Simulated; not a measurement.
BNH5Cl: several calculations on one system

**1. Relaxation**

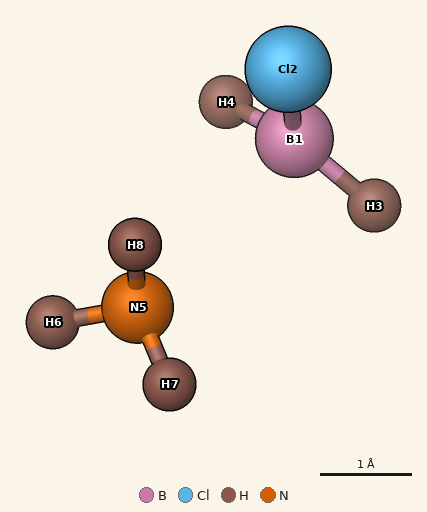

Starting structure of BNH$_{5}$Cl. Style: ball-and-stick. Shown from a free direction.

The run was meant to prepare an end point of a later path (reaction) calculation, from a guessed geometry; whether the relaxed structure still is that end point isn't judged here.

The calculation used RHF/def2-mTZVP.

The input:
```yaml
crystal:
  periodic: [false, false, false]
  atoms:
    - { symbol: B, position_ang: [0.028406, 0.431876, 0.035873] }
    - { symbol: Cl, position_ang: [-0.198773, 0.79396, 1.817854] }
    - { symbol: H, position_ang: [1.122946, 0.483063, -0.384675] }
    - { symbol: H, position_ang: [-0.947379, 0.313869, -0.605152] }
    - { symbol: "N", position_ang: [0.105278, -2.205527, 0.773742] }
    - { symbol: H, position_ang: [-0.549937, -2.916499, 0.508981] }
    - { symbol: H, position_ang: [0.986324, -2.647673, 0.955889] }
    - { symbol: H, position_ang: [-0.214964, -1.781868, 1.651987] }
basis:
  gaussian: { orbitals: def2-mTZVP }
hamiltonian:
  xc: hf
relax:
  f_tol: 0.03
  max_steps: 50
```

Command:
```bash
dft run input.yaml --threads 1 --pin off --max-ram 2048MiB --backend cpu --events-out ev --progress --plain --runs-dir out
```

Predict the outcome.

H6 moves most after the best rigid fit: 0.87 Å. Largest moves by element: H 0.87 Å, B 0.67 Å, N 0.46 Å, Cl 0.43 Å. Some distances before and after: B1–N5 2.740 → 1.639 Å, B1–Cl2 1.833 → 1.892 Å, N5–H8 1.026 → 1.004 Å, B1–H3 1.174 → 1.192 Å. New bonds form, among them: B1–N5 (2.74 → 1.64 Å). Bond angles that change, for instance: H3–B1–H4 125.7° → 116.3°, Cl2–B1–H3 117.1° → 111.5°, Cl2–B1–H4 116.6° → 111.5°. The energy falls by 90.9 kJ/mol in 10 accepted moves (12 points after the start). Largest force component: 0.93 eV/Å at the start, 0.0098 eV/Å at the end. The line search rejected the trial steps at points 5, 9 of the run, counted from 0.

Final geometry:

```xyz
8

B     0.0268   -0.1999    0.2437
Cl    0.2280    0.7895    1.8439
H     0.9724   -0.0729   -0.4711
H    -1.0407   -0.0132   -0.2531
N     0.0349   -1.7558    0.7590
H    -0.0757   -2.3952   -0.0081
H     0.8976   -1.9683    1.2275
H    -0.7113   -1.9131    1.4127
```

The end point in the same view:

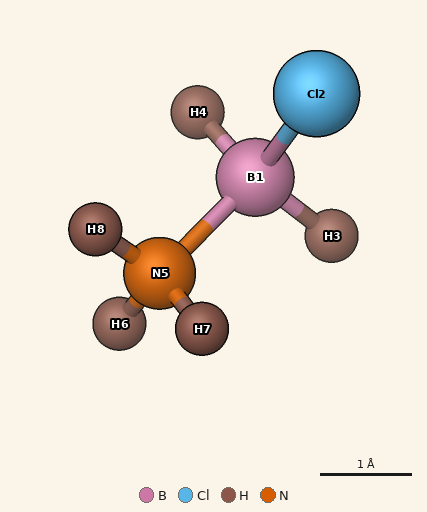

Limits of the set-up: the start holds two separate molecules, 2.6 Å apart at their closest, whose relative position is a soft coordinate and is computed without a dispersion correction; Hartree-Fock leaves out electron correlation.

**2. Relaxation**

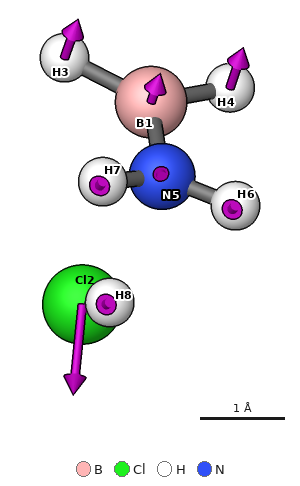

This is a relaxation of BNH5Cl. The starting structure is drawn; purple arrows show the displacements, at their true length. The two geometries are superimposed by the best rigid fit.

The picture is a ball-and-stick view, seen from a free direction.

The run was meant to prepare an end point of a later path (reaction) calculation, from a guessed geometry; whether the relaxed structure still is that end point isn't judged here.

Theory: RHF/def2-mTZVP. Set-up: no spin polarisation; force threshold 0.03 eV/Å; at most 50 steps.

> Atoms of which element are displaced furthest, and by how much?

Chlorine: up to 1.16 Å, against 0.62 Å for hydrogen.

> Describe the change and its energy.

The atom that moves furthest after the best rigid fit is Cl2 (1.16 Å). Largest moves by element: Cl 1.16 Å, H 0.62 Å, B 0.43 Å, N 0.22 Å. Some distances before and after: B1–N5 1.470 → 1.393 Å, Cl2–H8 1.330 → 1.283 Å. After 15 accepted moves (17 points after the start) the energy has fallen by 0.307 eV. The largest force component goes from 2.4 to 0.021 eV/Å. The line search rejected the trial steps at points 8, 11 of the run, counted from 0.

Limits of the set-up: the start holds two separate molecules, 2.3 Å apart at their closest, whose relative position is a soft coordinate and is computed without a dispersion correction; Hartree-Fock leaves out electron correlation.

**3. Path**

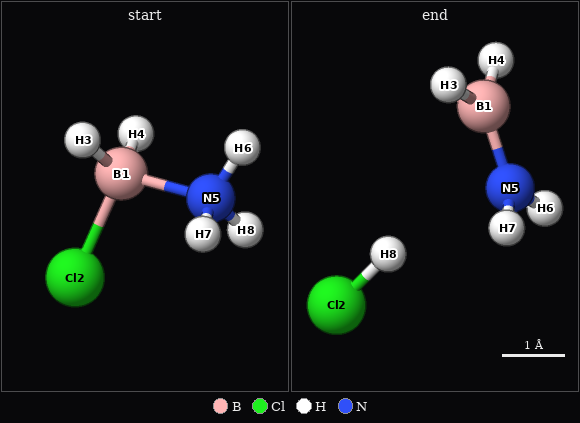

The two relaxed end points of a path for BNH5Cl. A ball-and-stick model, seen at a tilt.

Method: RHF/def2-mTZVP.

Run with 5 movable images; climbing image; force threshold 0.05 eV/Å; iteration limit 60.

Start:
```xyz
8

B    -0.0026   -0.2053    0.2349
Cl    0.2237    0.8103    1.8152
H     0.9169   -0.0649   -0.5109
H    -1.0893   -0.0515   -0.2305
N     0.0603   -1.7534    0.7695
H    -0.0582   -2.4056    0.0145
H     0.9422   -1.9384    1.2133
H    -0.6610   -1.9200    1.4483
```

End:
```xyz
8

B     0.0890   -0.6575   -0.6522
Cl   -0.3787   -0.0707    3.6092
H     1.0507   -0.0309   -0.9550
H    -0.9763   -0.4286   -1.1231
N     0.2085   -1.6681    0.2986
H    -0.5393   -2.2850    0.5280
H     1.0866   -1.9664    0.6625
H    -0.2086   -0.4217    2.3864
```

Question: What barrier does the band find between them, and by what path?

Answer: The energy climbs by 33.1 kcal/mol to image 3 and then falls by 19.0 kcal/mol, so the end point sits at +14.0 kcal/mol. Breaking: B1–Cl2 (1.89 → 3.12 at the top → 4.33 Å), N5–H8 (1.00 → 1.11 at the top → 2.47 Å). Forming: Cl2–H8 (2.89 → 1.78 at the top → 1.28 Å). The band converged in 13 iterations, with a climbing image at the top. At the top, the vibrational analysis gives one imaginary mode (186i cm⁻¹), as a transition state must have.

Energies of the converged images:

```json
{"image": "0", "path (Å)": "0.00", "E (kcal/mol)": "0.0"}
{"image": "1", "path (Å)": "0.84", "E (kcal/mol)": "1.8"}
{"image": "2", "path (Å)": "1.67", "E (kcal/mol)": "20.2"}
{"image": "3", "path (Å)": "2.51", "E (kcal/mol)": "33.1"}
{"image": "4", "path (Å)": "3.13", "E (kcal/mol)": "18.3"}
{"image": "5", "path (Å)": "3.75", "E (kcal/mol)": "14.4"}
{"image": "6", "path (Å)": "4.37", "E (kcal/mol)": "14.0"}
```

The geometry at the top of the path:

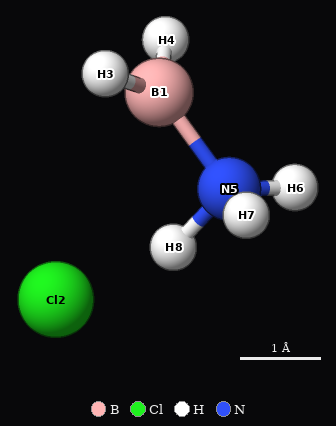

Limits of the set-up: Hartree-Fock leaves out electron correlation.

The run took 53 s on 1 thread of Arm Neoverse V2, with other jobs on the host, peak memory 0.14 GiB.
